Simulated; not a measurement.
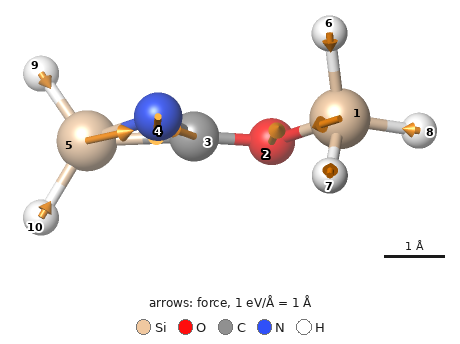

Starting geometry of CH5NOSi2 with the computed forces as orange arrows. Style: ball-and-stick. Shown from a free direction.

The start comes from PBE-D4/def2-SVP.

Method: RKS PBE0-D4/def2-TZVP. Set-up: force threshold 0.005 eV/Å; at most 150 steps.

What follows when this structure is relaxed?

Answer. It isn't relaxed: the largest force vector, on N4, is 1.41 eV/Å. The final displacements follow the starting forces only in part (cosine between the two patterns 0.65). After 8 geometry steps the energy has fallen by 0.082 eV. The largest force component goes from 1 to 0.00076 eV/Å. H10 moves most after the best rigid fit: 0.045 Å. By element the largest moves are H 0.045 Å, Si 0.038 Å, O 0.033 Å, N 0.013 Å, C 0.008 Å. Near-neighbour distances that change, for instance: N4–Si5 1.835 → 1.785 Å, Si1–O2 1.745 → 1.695 Å, C3–Si5 1.804 → 1.772 Å, Si1–H6 1.498 → 1.480 Å. The run took 38 s on 4 threads of Arm Neoverse V1, with other jobs on the host.
